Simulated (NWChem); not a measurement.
# One shape, several levels: triplet C5H7N

Wanted: a comparison of 3 runs (UHF/STO-3G, UHF/3-21G, UB3LYP/6-31G*) of triplet C5H7N. 

Program for the calculation: NWChem 7.3.0.

## (1) The molecule

C5H7N: 13 atoms, total charge 0, spin state triplet. SMILES of the parent species: `Cn1cccc1`. The coordinates come from a PBE0-D4/def2-TZVP relaxation. That shape belongs to the parent species and isn't relaxed for this state.

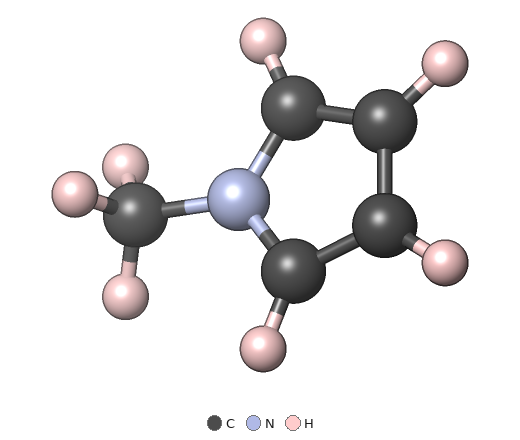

Viewed from a chosen angle; carbon dark grey, nitrogen light blue, hydrogen pink.

## (2) The energy at UHF/STO-3G (run 1)

run.py reads:

```python
from ase import Atoms
from ase.calculators.nwchem import NWChem

mol = Atoms(['C', 'N', 'C', 'C', 'C', 'C', 'H', 'H', 'H', 'H', 'H', 'H', 'H'], positions=[
    [-0.253030, -0.788910, 1.668190],
    [-0.099940, -0.191970, 0.369000],
    [0.417730, -0.813460, -0.728880],
    [0.493770, 0.102360, -1.747980],
    [0.006530, 1.329920, -1.241370],
    [-0.347560, 1.114540, 0.066800],
    [0.652770, -0.679760, 2.271750],
    [-0.476170, -1.850750, 1.560710],
    [-1.083070, -0.316370, 2.194080],
    [0.686670, -1.857600, -0.695800],
    [0.847980, -0.093640, -2.747810],
    [-0.087130, 2.262390, -1.775470],
    [-0.758550, 1.783240, 0.806770],
])

calc = NWChem(
    label='work',
    theory='scf',
    memory='2200 mb',
    basis='STO-3G',
    basispar='spherical bse',
    scf={'nopen': '2', 'uhf': None, 'thresh': '1e-08', 'maxiter': '80'},
    task='energy',
)
mol.calc = calc

print("Total energy (eV):", round(mol.get_potential_energy(), 6))
```

Run with:

```sh
$ export ASE_NWCHEM_COMMAND="nwchem PREFIX.nwi > PREFIX.nwo"
$ python run.py
```

What it wrote:

```text
Total energy (eV): -6657.290882
```

The calculator wrote work.nwi:

```
title "work"

permanent_dir work

scratch_dir work

start work

geometry units angstrom nocenter noautosym noautoz
  C  -2.5302999999999998e-01 -7.8891000000000000e-01 1.6681900000000001e+00
  N  -9.9940000000000001e-02 -1.9197000000000000e-01 3.6899999999999999e-01
  C  4.1772999999999999e-01 -8.1345999999999996e-01 -7.2887999999999997e-01
  C  4.9376999999999999e-01 1.0236000000000001e-01 -1.7479800000000001e+00
  C  6.5300000000000002e-03 1.3299200000000000e+00 -1.2413700000000001e+00
  C  -3.4755999999999998e-01 1.1145400000000001e+00 6.6799999999999998e-02
  H  6.5276999999999996e-01 -6.7976000000000003e-01 2.2717499999999999e+00
  H  -4.7616999999999998e-01 -1.8507499999999999e+00 1.5607100000000000e+00
  H  -1.0830700000000000e+00 -3.1636999999999998e-01 2.1940800000000000e+00
  H  6.8667000000000000e-01 -1.8575999999999999e+00 -6.9579999999999997e-01
  H  8.4797999999999996e-01 -9.3640000000000001e-02 -2.7478099999999999e+00
  H  -8.7129999999999999e-02 2.2623899999999999e+00 -1.7754700000000001e+00
  H  -7.5854999999999995e-01 1.7832399999999999e+00 8.0676999999999999e-01
end

memory 2200 mb

basis spherical bse noprint
   * library STO-3G
end

scf
  nopen 2
  uhf
  thresh 1e-08
  maxiter 80
end

task scf energy
```

work.nwo:

```text
Northwest Computational Chemistry Package (NWChem) 7.3.0
             --------------------------------------------------------

           Job information
           ---------------

    nwchem branch   = 7.3.0
    use scalapack   = T
    input           = work.nwi
    prefix          = work.
    data base       = work/work.db
    status          = startup
    nproc           =        1

           Memory information
           ------------------

[... 5 lines left out ...]
    hardfail = no
[... 38 lines left out ...]
            Nuclear Dipole moment (a.u.)
[... 96 lines left out ...]
 2-e energy   =     308.930514
[... 19 lines left out ...]
  ga_iter_lsolve: convergence stagnant ... aborting solve
[... 7 lines left out ...]
      One electron energy =   -778.068550956431
[... 9 lines left out ...]
          Final alpha eigenvalues
[... 296 lines left out ...]
                     UHF Final Beta Molecular Orbital Analysis
[... 271 lines left out ...]
       Multipole analysis of the density wrt the origin
       ------------------------------------------------

     L   x y z        total         alpha         beta         nuclear
     -   - - -        -----         -----         ----         -------
     0   0 0 0     -0.000000    -23.000000    -21.000000     44.000000

     1   1 0 0     -0.023364     -1.033289     -0.856293      1.866218
[... 8 lines of this table left out ...]
     2   0 0 2    -24.064976   -143.804646   -139.846941    259.586611

 Task  times  cpu:        7.6s     wall:        7.6s
 Total times  cpu:        7.6s     wall:        7.6s
```

It took 9.6 s on 1 thread of AMD EPYC 7R43 (Zen 3), shared host; peak memory 0.094 GiB.

## (3) A single-point energy at UHF/3-21G (run 2)

nw.nw reads:

```
start nw
title "1-methylpyrrole"
memory stack 880 mb heap 220 mb global 1100 mb

geometry noautosym nocenter noautoz
   C    -0.253030   -0.788910    1.668190
   N    -0.099940   -0.191970    0.369000
   C     0.417730   -0.813460   -0.728880
   C     0.493770    0.102360   -1.747980
   C     0.006530    1.329920   -1.241370
   C    -0.347560    1.114540    0.066800
   H     0.652770   -0.679760    2.271750
   H    -0.476170   -1.850750    1.560710
   H    -1.083070   -0.316370    2.194080
   H     0.686670   -1.857600   -0.695800
   H     0.847980   -0.093640   -2.747810
   H    -0.087130    2.262390   -1.775470
   H    -0.758550    1.783240    0.806770
end

basis spherical bse
   * library 3-21G
end

scf
   triplet
   uhf
   thresh 1e-08
   maxiter 80
end

task scf energy
```

Run with:

```sh
$ nwchem nw.nw > nw.out
```

What it wrote:

```text
[...]
  functions       =    68
[...]
  wavefunction    = UHF
[...]
         Total SCF energy =   -246.320875547742
      One electron energy =   -777.922476373994
      Two electron energy =    306.626901988596
 Nuclear repulsion energy =    224.974698837656
                       Sz =      1.0000
                 Sz(Sz+1) =      2.0000
                      S^2 =      2.2277
[...]
```

Wall time 40 s (1 thread of AMD EPYC 7R43 (Zen 3), shared host); peak memory 0.092 GiB.

## (4) The energy at UB3LYP/6-31G(d) (Cartesian functions) (run 3)

test.nw reads:

```
start test
memory total 2200 mb
charge 0

geometry noautosym nocenter noautoz
 C     -0.253030    -0.788910     1.668190
 N     -0.099940    -0.191970     0.369000
 C      0.417730    -0.813460    -0.728880
 C      0.493770     0.102360    -1.747980
 C      0.006530     1.329920    -1.241370
 C     -0.347560     1.114540     0.066800
 H      0.652770    -0.679760     2.271750
 H     -0.476170    -1.850750     1.560710
 H     -1.083070    -0.316370     2.194080
 H      0.686670    -1.857600    -0.695800
 H      0.847980    -0.093640    -2.747810
 H     -0.087130     2.262390    -1.775470
 H     -0.758550     1.783240     0.806770
end

basis cartesian
 C library 6-31G*
 N library 6-31G*
 H library 6-31G*
end

dft
 xc b3lyp
 mult 3
 grid fine
 convergence energy 1e-08
 maxiter 100
 mulliken
 print medium
end

task dft energy
```

Run with:

```sh
$ nwchem test.nw > test.out
```

What it wrote:

```text
[...]
          Wavefunction type:  spin polarized.
          No. of atoms     :    13
          No. of electrons :    44
[...]
          Charge           :     0
          Spin multiplicity:     3
[...]
          AO basis - number of functions:   104
[...]
              XC Information
              --------------
                         B3LYP Method XC Potential
                     Hartree-Fock (Exact) Exchange  0.200
                        Slater Exchange Functional  0.800 local
                    Becke 1988 Exchange Functional  0.720 non-local
              Lee-Yang-Parr Correlation Functional  0.810
                  VWN I RPA Correlation Functional  0.190 local
[...]
 d= 0,ls=0.0,diis     1   -249.2423559838 -4.74D+02  4.33D-03  1.77D-01     4.5
[...]
 d= 0,ls=0.0,diis    11   -249.3112225886 -5.29D-09  5.26D-07  3.80D-09    42.6
[...]
         Total DFT energy =     -249.311222588603
      One electron energy =     -780.734335996280
           Coulomb energy =      343.205026135506
    Exchange-Corr. energy =      -36.756611565484
 Nuclear repulsion energy =      224.974698837656
[...]
      <S2> =      2.0053 (Exact =     2.0000)
[...]
```

Wall time 44 s (1 thread of AMD EPYC 7R43 (Zen 3), shared host); peak memory 0.12 GiB.

## (5) Overview of the runs

| run | level | Cartesian functions | SCF iteration cap | module | energy (Eh) | dipole moment (D) | HOMO energy (eV) | LUMO energy (eV) | wall time |
| --- | --- | --- | --- | --- | --- | --- | --- | --- | --- |
| 1 | UHF/STO-3G | no | 80 | scf | -244.650929 | 0.58 | -1.88 | 4.24 | 9.6 s |
| 2 | UHF/3-21G | no | 80 | scf | -246.320876 | 0.89 | -4.17 | 2.02 | 40 s |
| 3 | UB3LYP/6-31G* (Cartesian functions) | yes | 100 | dft | -249.311223 | 0.83 | -0.94 | – | 44 s |

## (6) Outcome

| quantity | value |
| --- | --- |
| run 3: total energy | -249.31122 Eh |
| run 3: dipole moment | 0.83 D |
| run 3: HOMO energy (highest over α and β) | -0.94 eV |
| run 3: ⟨S²⟩ | 2.005 |

The dipole moment runs from 0.58 D (UHF/STO-3G) to 0.89 D (UHF/3-21G). In run 1 the basis is minimal, so dipoles, gaps and forces are rough. Spin contamination of the reference: run 2 ⟨S²⟩ = 2.23. All runs together took 93 s, the longest 44 s.
